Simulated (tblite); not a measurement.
# Frequency calculation of C$_{5}$H$_{10}$BFS$_{2}$

- system: C$_{5}$H$_{10}$BFS$_{2}$
- method: GFN2-xTB harmonic vibrations, gas phase (tblite 0.8.0)

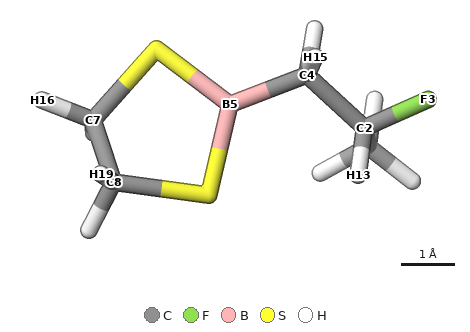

Fig. 1: The input geometry (stick view, seen at a tilt; atoms are numbered from 1 in the order of the input).

Input
```
{"job": {"kind": "ir", "xc": "GFN2-xTB", "basis": "xTB"}, "charge": 0, "multiplicity": 1}
C      2.522727    -0.850217     0.035631
C      2.162949     0.626349     0.071253
F      3.288819     1.360627    -0.275236
C      1.031503     0.987917    -0.891789
B     -0.392119     0.441562    -0.473282
S     -1.692200     0.160208    -1.670178
C     -2.849003    -0.659462    -0.498605
C     -2.646110    -0.105691     0.892244
S     -0.849183     0.096608     1.225545
H      3.379646    -1.037909     0.677854
H      2.773353    -1.148885    -0.979764
H      1.680534    -1.439158     0.386025
H      1.913102     0.938921     1.094132
H      1.312232     0.655326    -1.894875
H      0.988641     2.081677    -0.946454
H     -3.861559    -0.483471    -0.857989
H     -2.628501    -1.727322    -0.538927
H     -3.049277    -0.770855     1.654185
H     -3.095358     0.883026     0.997934
```

The first line tells a small driver script what to run in tblite; the rest is the geometry in Å.

Launch command:
```bash
OMP_NUM_THREADS=1 python <driver script> task.json out
```

What the program printed
```
mode    cm-1     km/mol
  1      21.5      0.35
  2      61.0      1.25
  3      89.4      0.87
  4     126.5      7.56
  5     175.3      0.73
  6     192.2      0.50
  7     240.6      0.72
  8     284.6      5.31
  9     334.0     16.10
 10     392.3      3.00
 11     406.7      3.64
 12     439.5      0.21
 13     454.9      2.33
 14     597.6     14.46
 15     669.8      2.05
 16     690.9      0.79
 17     785.4     44.00
 18     829.2     34.43
 19     846.9     61.79
 20     895.8     41.07
 21     938.5     12.04
 22     943.4      7.36
 23    1015.4     35.99
 24    1041.6      0.11
 25    1063.0    125.20
 26    1080.3      0.33
 27    1089.5      5.47
 28    1135.7      1.11
 29    1142.3     55.41
 30    1190.3     18.66
 31    1228.3      4.58
 32    1254.8     33.39
 33    1257.0      0.21
 34    1306.9     17.01
 35    1323.6     48.83
 36    1398.5     17.76
 37    1435.6      3.04
 38    1450.0      0.22
 39    1462.1      6.78
 40    1474.0      0.65
 41    1488.0      5.86
 42    2902.8     41.12
 43    2936.3     14.60
 44    2971.2      0.05
 45    2974.3     17.75
 46    2982.4     15.71
 47    3007.3      5.60
 48    3008.3      6.11
 49    3040.6     18.16
 50    3047.9     16.46
 51    3058.5     26.35
```

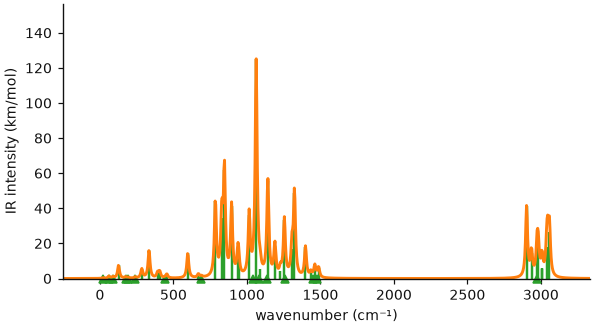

Fig. 2: Harmonic infrared spectrum, unscaled: sticks (degenerate modes added up, dark ones marked on the axis) with a Lorentzian envelope of 16 cm⁻¹ full width, scaled to the tallest stick. 51 modes from 22 to 3058 cm⁻¹, none imaginary. The strongest line is at 1063 cm⁻¹ (125 km/mol).

Summary

- outcome: converged
- total energy: −770.3712 eV
- zero-point energy: 91.7540 kcal/mol
- hardware: 1 CPU thread, shared host
- wall time: 0.73 s
- peak memory: 0.18 GiB

Hardware: one thread of Arm Neoverse V2. The machine was shared with other jobs.
